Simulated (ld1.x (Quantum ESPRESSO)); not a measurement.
**A PAW potential for chlorine, from input to tests**

Task: generate the file, and judge it by its errors in other configurations, its logarithmic derivatives, its ghosts and its cutoff.

Method: ld1.x (Quantum ESPRESSO) 7.5, PBEsol, scalar-relativistic.

### 1 The design

Typed settings, in words:

```
element                 : chlorine (Cl, Z = 17)
type                    : PAW
frozen core             : [He]
valence charge          : 15
reference configuration : 2s2 2p6 3s2 3p5
partial waves           : 2s (bound): rcut 0.60, rcutus 0.70 bohr; 3s (bound): rcut 0.60, rcutus 0.70 bohr; 2p (bound): rcut 0.60, rcutus 0.70 bohr; 3p (bound): rcut 0.60, rcutus 0.70 bohr; 3d channel at 0.25 Ry: rcut 0.55, rcutus 0.65 bohr
local potential         : all-electron potential smoothed inside 0.60 bohr (lloc = -2)
core correction         : Bessel-smoothed model core inside 0.65 bohr
augmentation charge     : GAUSS, radius 0.45 bohr
```

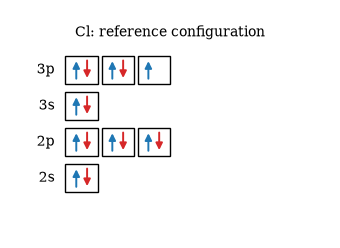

The outer shells as boxes. The arrows follow Hund's rule for the drawing; the calculation itself is spin-unpolarised.

An earlier all-electron run gives the scale for the radii.

All-electron outer shells of the reference configuration (PBEsol, scalar-relativistic, ld1.x):

```
shell  level (eV)  outermost node (bohr)  outermost maximum (bohr)
   1s    -2746.82                      –                      0.06
   2s     -252.19                   0.12                      0.36
   2p     -191.42                      –                      0.30
   3s      -20.62                   0.56                      1.27
   3p       -8.56                   0.53                      1.43
```

### 2 The generation run

The input, Cl.in:

```
 &input
   title='Cl', zed=17., rel=1, dft='PBESOL', iswitch=3,
   config='[Ne] 3s2 3p5 3d-2',
   nld=3, rlderiv=0.80, eminld=-21.0, emaxld=5.0, deld=0.1
 /
 &inputp
   pseudotype=3, lpaw=.true., tm=.true., lloc=-2, rcloc=0.60,
   nlcc=.true., new_core_ps=.true., rcore=0.65,
   which_augfun='GAUSS', rmatch_augfun=0.45,
   file_pseudopw='Cl.UPF', file_wfcaegen='ae.wfc', file_wfcncgen='nc.wfc', file_beta='beta', file_chi='chi', file_wfcusgen='us.wfc'
 /
5
2S  1  0   2.00   0.00  0.60  0.70  0.0
3S  2  0   2.00   0.00  0.60  0.70  0.0
2P  2  1   6.00   0.00  0.60  0.70  0.0
3P  3  1   5.00   0.00  0.60  0.70  0.0
3D  3  2  -2.00   0.25  0.55  0.65  0.0
 &test
   configts(1)='2s2 2p6 3s2 3p5'
 /
```

Command:

```
ld1.x < Cl.in > Cl.out
```

The output, Cl.out (without the banner and most projector matrices):

```text
     Program LD1 v.7.5

     !!!!!!!!!!!!!!!!!!! WARNING !!!!!!!!!!!!!!!!!!!!!!!
     Message from routine ld1_readin:
     US requires at least two energies per channel 3D
     !!!!!!!!!!!!!!!!!!!!!!!!!!!!!!!!!!!!!!!!!!!!!!!!!!!
     --------------------------- All-electron run ----------------------------

     Cl
     scalar relativistic calculation

     atomic number is 17.00
     dft =PBESOL   lsd =0 sic =0 latt =0  beta=0.20 tr2=1.0E-14
     Exchange-correlation= PBESOL
                           (   1   4  10   8   0   0   0)
     mesh =1157 r(mesh) = 101.16842 a.u. xmin = -7.00 dx = 0.01250
     1 Ry =  13.60569312 eV, c = 137.03599908

     n l     nl                  e(Ry)          e(Ha)          e(eV)
     1 0     1S 1( 2.00)      -201.8877      -100.9439     -2746.8221
     2 0     2S 1( 2.00)       -18.5357        -9.2678      -252.1910
     2 1     2P 1( 6.00)       -14.0691        -7.0346      -191.4200
     3 0     3S 1( 2.00)        -1.5154        -0.7577       -20.6182
     3 1     3P 1( 5.00)        -0.6293        -0.3146        -8.5614

     final scf error:  6.6E-15 reached in  21 iterations

     Etot =    -921.482478 Ry,    -460.741239 Ha,  -12537.407812 eV

     Ekin =     925.459962 Ry,     462.729981 Ha,   12591.524236 eV
     Encl =   -2198.997510 Ry,   -1099.498755 Ha,  -29918.885304 eV
     Eh   =     406.773187 Ry,     203.386593 Ha,    5534.431147 eV
     Exc  =     -54.718116 Ry,     -27.359058 Ha,    -744.477891 eV

     normalization and overlap integrals

     s(1S/1S) =  1.000000  <r> =   0.0911  <r2> =    0.0112  r(max) =   0.0596
     s(2S/2S) =  1.000000  <r> =   0.4448  <r2> =    0.2351  r(max) =   0.3603
     s(2P/2P) =  1.000000  <r> =   0.4073  <r2> =    0.2067  r(max) =   0.3025
     s(3S/3S) =  1.000000  <r> =   1.5369  <r2> =    2.7512  r(max) =   1.2735
     s(3P/3P) =  1.000000  <r> =   1.8431  <r2> =    4.0978  r(max) =   1.4252

     ------------------------ End of All-electron run ------------------------

     --------------------- Generating PAW atomic setup --------------------

      Generating local potential from pseudized AE potential:
      Matching radius rcloc =   0.6000
      Enforcing V''(0)=0 (lloc=-2)

      Local pseudo, rcloc= 0.602 Estimated cut-off energy=    82.14 Ry

      Computing core charge for nlcc:

       r > 0.66 : true rho core
      Core charge pseudized with two Bessel functions
      Integrated core pseudo-charge :   0.00
      Wfc-us  2S rcutus= 0.699  Estimated cut-off energy=   106.70 Ry
      Wfc-us  3S rcutus= 0.699  Estimated cut-off energy=   218.75 Ry
      Wfc-us  2P rcutus= 0.699  Estimated cut-off energy=   169.11 Ry
      Wfc-us  3P rcutus= 0.699  Estimated cut-off energy=   324.91 Ry
      Wfc-us  3D rcutus= 0.648  Estimated cut-off energy=   249.27 Ry

     Required augmentation: GAUSS   radius:    0.450000
     Message from routine us2paw:
     GAUSS augmentation functions are ususally harder than BESSEL; use BESSEL instead unless you have discontinuity in local potential

     Estimated PAW energy = -383.140870 Ryd

     The PAW screened D coefficients
    -0.60364     1.03834     0.00000     0.00000     0.00000
     1.03834    -0.05290     0.00000     0.00000     0.00000
     0.00000     0.00000   -13.77330    -3.41591     0.00000
     0.00000     0.00000    -3.41591    -3.41791     0.00000
     0.00000     0.00000     0.00000     0.00000    -0.62835

     The PAW descreened D coefficients (US)
    -4.39444    -3.18484     0.00000     0.00000     0.00000
    -3.18484    -2.58895     0.00000     0.00000     0.00000
     0.00000     0.00000     1.27174    -3.94234     0.00000
     0.00000     0.00000    -3.94234    -5.38174     0.00000
     0.00000     0.00000     0.00000     0.00000    -0.68750

     ------------------- End of pseudopotential generation -------------------

     [... the all-electron block is printed once more ...]


     Computing logarithmic derivative in   0.79697
     Computing logarithmic derivative in   0.79697
     Computing the partial wave expansion
     R is outside the sphere for l=    0 j= 0.00
     R is outside the sphere for l=    0 j= 0.00
     R is outside the sphere for l=    1 j= 0.00
     R is outside the sphere for l=    1 j= 0.00
     R is outside the sphere for l=    2 j= 0.00

     ---------------------- Testing the pseudopotential ----------------------

     Cl
     scalar relativistic calculation

     atomic number is 17.00   valence charge is 15.00
     dft = SLA  PW   PSX  PSC   lsd =0 sic =0 latt =0  beta=0.20 tr2=1.0E-14
     mesh =1157 r(mesh) = 101.16842 xmin = -7.00 dx = 0.01250

     n l     nl             e AE (Ry)        e PS (Ry)    De AE-PS (Ry)
     1 0     2S   1( 2.00)      -18.53570      -18.53476       -0.00094
     2 1     2P   1( 6.00)      -14.06911      -14.06805       -0.00106
     2 0     3S   1( 2.00)       -1.51541       -1.51534       -0.00007
     3 1     3P   1( 5.00)       -0.62925       -0.62918       -0.00007

     eps = 9.9E-15  iter =  8

     Etot =    -921.482478 Ry,    -460.741239 Ha,  -12537.407812 eV
     Etotps =  -383.140315 Ry,    -191.570157 Ha,   -5212.889545 eV

     Ekin =     372.423570 Ry,     186.211785 Ha,    5067.080810 eV
     Encl =    -946.178566 Ry,    -473.089283 Ha,  -12873.415214 eV
     Ehrt =     245.334426 Ry,     122.667213 Ha,    3337.944915 eV
     Ecxc =     -54.719745 Ry,     -27.359872 Ha,    -744.500055 eV
     (Ecc =      -0.000063 Ry,      -0.000031 Ha,      -0.000854 eV)

     ---------------------- End of pseudopotential test ----------------------
```

Run time: 1.5 s. Hardware: 1 thread of Neoverse-V1, shared host. (Generation and the later configuration tests together.)

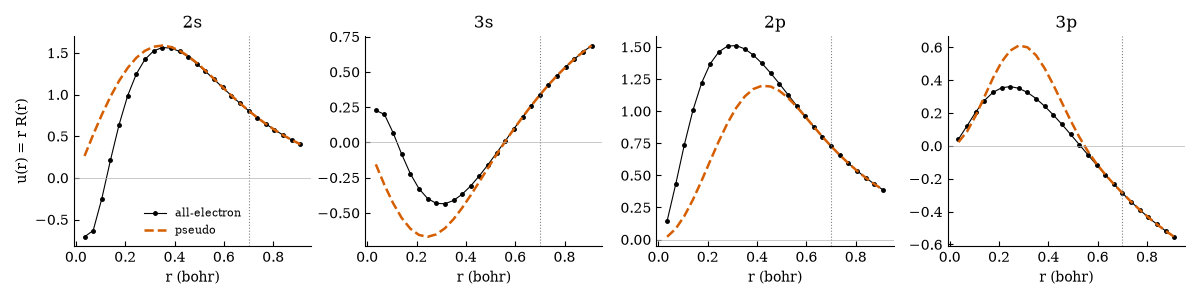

Bound waves of the atom and their pseudo partners (2s, 3s, 2p, 3p), with the matching radii dotted. The curves join 26 sampled radii.

### 3 Testing the new file in other configurations

The input, Cl.test.in:

```
 &input
   title='Cl', zed=17., rel=1, dft='PBESOL', iswitch=2,
   config='[Ne] 3s2 3p5 3d-2'
 /
 &test
   file_pseudo='Cl.UPF', nconf=8,
   configts(1)='2s2 2p6 3s2 3p5',
   configts(2)='2s2 2p6 3s2 3p4',
   configts(3)='2s2 2p6 3s2 3p3',
   configts(4)='2s2 2p6 3s2 3p2',
   configts(5)='2s2 2p6 3s2 3p4.5',
   configts(6)='2s2 2p6 3s2 3p1',
   configts(7)='2s2 2p5 3s2 3p5',
   configts(8)='2s2 2p6 3s2 3p5.3'
 /
```

Command:

```
ld1.x < Cl.test.in > Cl.test.out
```

Cl.test.out, the pseudopotential blocks:

```text
     ---------------------- Testing the pseudopotential ----------------------

     Cl
     scalar relativistic calculation

     atomic number is 17.00   valence charge is 15.00
     dft =SLA  PW   PSX  PSC   lsd =0 sic =0 latt =0  beta=0.20 tr2=1.0E-14
     mesh =1157 r(mesh) = 101.16842 xmin = -7.00 dx = 0.01250

     n l     nl             e AE (Ry)        e PS (Ry)    De AE-PS (Ry)
     1 0     2S   1( 2.00)      -18.53570      -18.53476       -0.00094
     2 1     2P   1( 6.00)      -14.06911      -14.06805       -0.00106
     2 0     3S   1( 2.00)       -1.51541       -1.51534       -0.00007
     3 1     3P   1( 5.00)       -0.62925       -0.62918       -0.00007

     eps = 5.3E-15  iter =  8

     Etot =    -921.482478 Ry,    -460.741239 Ha,  -12537.407812 eV
     Etotps =  -383.140314 Ry,    -191.570157 Ha,   -5212.889537 eV

     Ekin =     372.423571 Ry,     186.211785 Ha,    5067.080814 eV
     Encl =    -946.178566 Ry,    -473.089283 Ha,  -12873.415212 eV
     Ehrt =     245.334426 Ry,     122.667213 Ha,    3337.944917 eV
     Ecxc =     -54.719745 Ry,     -27.359872 Ha,    -744.500055 eV
     (Ecc =      -0.000063 Ry,      -0.000031 Ha,      -0.000854 eV)

     ---------------------- End of pseudopotential test ----------------------

     ---------------------- Testing the pseudopotential ----------------------

     Cl
     [...]
     n l     nl             e AE (Ry)        e PS (Ry)    De AE-PS (Ry)
     1 0     2S   1( 2.00)      -19.47716      -19.47618       -0.00097
     2 1     2P   1( 6.00)      -15.01284      -15.01176       -0.00108
     2 0     3S   1( 2.00)       -2.35258       -2.35246       -0.00012
     3 1     3P   1( 4.00)       -1.42444       -1.42432       -0.00012

     eps = 4.2E-15  iter =  7

     Etot =    -920.465589 Ry,    -460.232794 Ha,  -12523.572332 eV
     Etotps =  -382.123432 Ry,    -191.061716 Ha,   -5199.054154 eV
     dEtot_ae =       1.016889 Ry
     dEtot_ps =       1.016882 Ry,   Delta E=       0.000007 Ry

     [...]
     ---------------------- End of pseudopotential test ----------------------

     ---------------------- Testing the pseudopotential ----------------------

     Cl
     [...]
     n l     nl             e AE (Ry)        e PS (Ry)    De AE-PS (Ry)
     1 0     2S   1( 2.00)      -20.58292      -20.58197       -0.00095
     2 1     2P   1( 6.00)      -16.12288      -16.12185       -0.00103
     2 0     3S   1( 2.00)       -3.29449       -3.29433       -0.00016
     3 1     3P   1( 3.00)       -2.32496       -2.32481       -0.00015

     eps = 1.5E-16  iter = 11

     Etot =    -918.598883 Ry,    -459.299442 Ha,  -12498.174506 eV
     Etotps =  -380.256721 Ry,    -190.128360 Ha,   -5173.656252 eV
     dEtot_ae =       2.883595 Ry
     dEtot_ps =       2.883593 Ry,   Delta E=       0.000002 Ry

     [...]
     ---------------------- End of pseudopotential test ----------------------

     ---------------------- Testing the pseudopotential ----------------------

     Cl
     [...]
     n l     nl             e AE (Ry)        e PS (Ry)    De AE-PS (Ry)
     1 0     2S   1( 2.00)      -21.83323      -21.83239       -0.00084
     2 1     2P   1( 6.00)      -17.37977      -17.37890       -0.00087
     2 0     3S   1( 2.00)       -4.32060       -4.32042       -0.00018
     3 1     3P   1( 2.00)       -3.31202       -3.31186       -0.00017

     eps = 2.5E-15  iter = 19

     Etot =    -915.787193 Ry,    -457.893597 Ha,  -12459.919519 eV
     Etotps =  -377.444994 Ry,    -188.722497 Ha,   -5135.400762 eV
     dEtot_ae =       5.695284 Ry
     dEtot_ps =       5.695320 Ry,   Delta E=      -0.000035 Ry

     [...]
     ---------------------- End of pseudopotential test ----------------------

     ---------------------- Testing the pseudopotential ----------------------

     Cl
     [...]
     n l     nl             e AE (Ry)        e PS (Ry)    De AE-PS (Ry)
     1 0     2S   1( 2.00)      -18.98410      -18.98314       -0.00096
     2 1     2P   1( 6.00)      -14.51842      -14.51734       -0.00108
     2 0     3S   1( 2.00)       -1.91910       -1.91900       -0.00010
     3 1     3P   1( 4.50)       -1.01205       -1.01195       -0.00009

     eps = 1.6E-15  iter =  8

     Etot =    -921.073510 Ry,    -460.536755 Ha,  -12531.843527 eV
     Etotps =  -382.731353 Ry,    -191.365676 Ha,   -5207.325334 eV
     dEtot_ae =       0.408967 Ry
     dEtot_ps =       0.408961 Ry,   Delta E=       0.000006 Ry

     [...]
     ---------------------- End of pseudopotential test ----------------------

     ---------------------- Testing the pseudopotential ----------------------

     Cl
     [...]
     n l     nl             e AE (Ry)        e PS (Ry)    De AE-PS (Ry)
     1 0     2S   1( 2.00)      -23.21601      -23.21537       -0.00063
     2 1     2P   1( 6.00)      -18.77167      -18.77110       -0.00057
     2 0     3S   1( 2.00)       -5.41617       -5.41600       -0.00017
     3 1     3P   1( 1.00)       -4.37186       -4.37171       -0.00015

     eps = 9.7E-15  iter = 16

     Etot =    -911.951001 Ry,    -455.975501 Ha,  -12407.725466 eV
     Etotps =  -373.608713 Ry,    -186.804356 Ha,   -5083.205496 eV
     dEtot_ae =       9.531477 Ry
     dEtot_ps =       9.531601 Ry,   Delta E=      -0.000125 Ry

     [...]
     ---------------------- End of pseudopotential test ----------------------

     ---------------------- Testing the pseudopotential ----------------------

     Cl
     [...]
     n l     nl             e AE (Ry)        e PS (Ry)    De AE-PS (Ry)
     1 0     2S   1( 2.00)      -21.15530      -21.14773       -0.00757  !
     2 1     2P   1( 5.00)      -16.85091      -16.84005       -0.01086  !
     2 0     3S   1( 2.00)       -2.57905       -2.57888       -0.00017
     3 1     3P   1( 5.00)       -1.60349       -1.60331       -0.00017

     eps = 4.0E-15  iter = 14

     Etot =    -906.052291 Ry,    -453.026146 Ha,  -12327.469427 eV
     Etotps =  -367.712142 Ry,    -183.856071 Ha,   -5002.978559 eV
     dEtot_ae =      15.430187 Ry
     dEtot_ps =      15.428172 Ry,   Delta E=       0.002014 Ry

     [...]
     ---------------------- End of pseudopotential test ----------------------

     ---------------------- Testing the pseudopotential ----------------------

     Cl
     [...]
     n l     nl             e AE (Ry)        e PS (Ry)    De AE-PS (Ry)
     1 0     2S   1( 2.00)      -18.29050      -18.28958       -0.00092
     2 1     2P   1( 6.00)      -13.82357      -13.82253       -0.00104
     2 0     3S   1( 2.00)       -1.28992       -1.28986       -0.00006
     3 1     3P   1( 5.30)       -0.41595       -0.41589       -0.00005

     eps = 6.4E-16  iter =  9

     Etot =    -921.638910 Ry,    -460.819455 Ha,  -12539.536175 eV
     Etotps =  -383.296743 Ry,    -191.648371 Ha,   -5215.017857 eV
     dEtot_ae =      -0.156432 Ry
     dEtot_ps =      -0.156429 Ry,   Delta E=      -0.000003 Ry

     [...]
     ---------------------- End of pseudopotential test ----------------------
```

Excitation and ionisation energies from 2s2 2p6 3s2 3p5, with the error of the potential.

```csv
valence configuration,charge,ΔE all-electron (eV),error AE − PS (meV)
2s2 2p6 3s2 3p4,+1,13.835,+0.1
2s2 2p6 3s2 3p3,+2,39.233,0.0
2s2 2p6 3s2 3p2,+3,77.488,-0.5
2s2 2p6 3s2 3p4.5,+0.5,5.564,+0.1
2s2 2p6 3s2 3p1,+4,129.682,-1.7
2s2 2p5 3s2 3p5,+1,209.938,+27
2s2 2p6 3s2 3p5.3,-0.3,-2.128,0.0
```

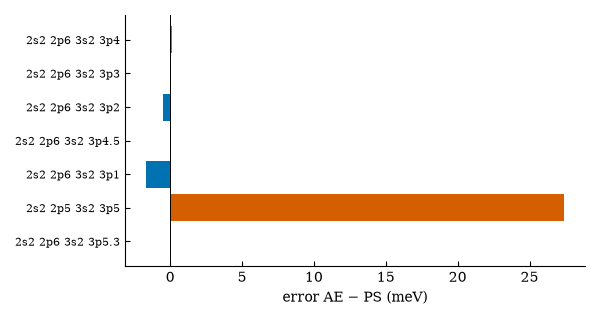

Error of the potential in each test configuration.

### 4 Scattering by logarithmic derivatives

Taken from the files of the generation run. The phase is arctan(r·u′/u) with u = r·R, unwrapped, with energies in Ry. A pole is an energy at which the radial function vanishes at the test radius. The pseudo phase is shifted by a multiple of π to meet the all-electron one at the reference energy. Levels narrower than the energy grid can be missing from the poles. The last column is the largest difference on the grid between −1 and +1 Ry.

| channel | radius (bohr) | reference (Ry) | poles AE | poles PS | window around the reference with phases within 0.05 rad (Ry) | largest difference near zero (rad) |
| --- | --- | --- | --- | --- | --- | --- |
| s | 0.80 | -1.52 | -15.63 | -15.63 | the whole range | 0.000 |
| p | 0.80 | -0.63 | -11.83 | -11.83 | the whole range | 0.000 |
| d | 0.80 | 0.25 | none | none | the whole range | 0.000 |

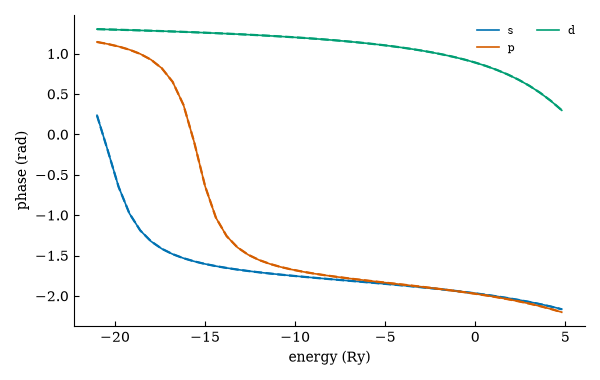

All-electron (solid) and pseudo (dashed) phases against energy.

### 5 Cutoff and ghost test in a Bessel basis

A separate test, outside the generator: the pseudo-atom's Hamiltonian at the reference potential is diagonalised in spherical Bessel functions j_l(qr) that vanish at 20 bohr, with q² up to the cutoff.

All-electron valence levels (Ry): 2s -18.5357, 3s -1.5154, 2p -14.0691, 3p -0.6292. The lowest levels of each channel (Ry) by cutoff; the last column sums, over occupied levels, occupation times the distance from the level at 400 Ry. A positive value at high cutoff is not a bound level.

```csv
cutoff (Ry),s #1,s #2,p #1,p #2,d #1,f #1,Σ f·Δε (mRy)
8,-10.0215,-0.3761,-1.9446,0.0222,0.0753,0.1192,95312.7
15,-13.5689,-0.6946,-4.7673,-0.0178,0.0752,0.1192,70444.9
25,-16.2398,-1.0164,-8.1820,-0.1120,0.0751,0.1192,43500.4
40,-17.8352,-1.2637,-11.2530,-0.2441,0.0751,0.1192,20728.6
55,-18.2949,-1.3607,-12.7892,-0.3347,0.0751,0.1192,9944.7
90,-18.5166,-1.4512,-13.8469,-0.4299,0.0750,0.1192,2497.9
120,-18.5343,-1.4880,-14.0269,-0.4733,0.0750,0.1192,1092.0
180,-18.5355,-1.5143,-14.0672,-0.5505,0.0750,0.1192,409.7
260,-18.5361,-1.5156,-14.0687,-0.6262,0.0750,0.1192,18.3
300,-18.5361,-1.5157,-14.0692,-0.6280,0.0750,0.1192,6.3
400,-18.5362,-1.5158,-14.0693,-0.6290,0.0750,0.1192,0.0
```

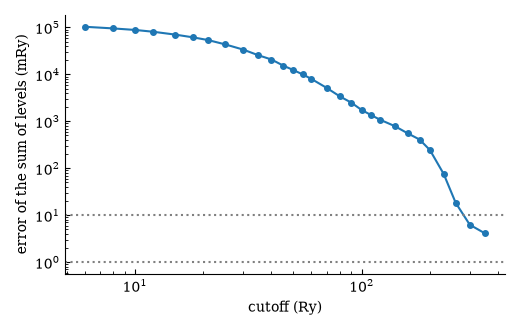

Occupation-weighted error of the valence levels against the cutoff; the dotted lines mark 10 and 1 mRy.

The sum stays within 10 mRy from 300 Ry and within 1 mRy only somewhere over 300 Ry. The sum leaves out empty levels, which can need more. Ghost test: no level below the all-electron spectrum of its channel (s, p, d, f tested).

### 6 Summary of results

| quantity | value |
| --- | --- |
| cutoffs for 10 and 1 mRy, occupied levels | 300 Ry and over 300 Ry |
| bound ghosts | none found |
| largest miss of a reference level | 14 meV (2p) |
| largest test error (AE − PS) | +27 meV, for 2s2 2p5 3s2 3p5 |
| largest phase difference near zero energy, channels read | 0.000 rad |
| lowest eigenvalue of the overlap (Bessel basis) | 0.174 (p) |

In words: The worst unpolarised test, 2s2 2p5 3s2 3p5, is off by 27 meV on 209.9 eV; by total energies transferability rates as fair. That test lies far up in energy; among those under 40 eV, nearer to bonding, the largest error is 0.1 meV. The potential is very hard: the looser tolerance needs 300 Ry. The tighter tolerance needs over 300 Ry, and converged work needs a cutoff nearer that. The slowest occupied level is 3p: taken alone it needs over 300 Ry to come within 1 mRy, against 260 Ry for 2p. No bound ghost shows below the valence levels. Near zero energy the phases of the channels with partial waves agree within 0.001 rad. All of this concerns the isolated atom, not yet a solid.
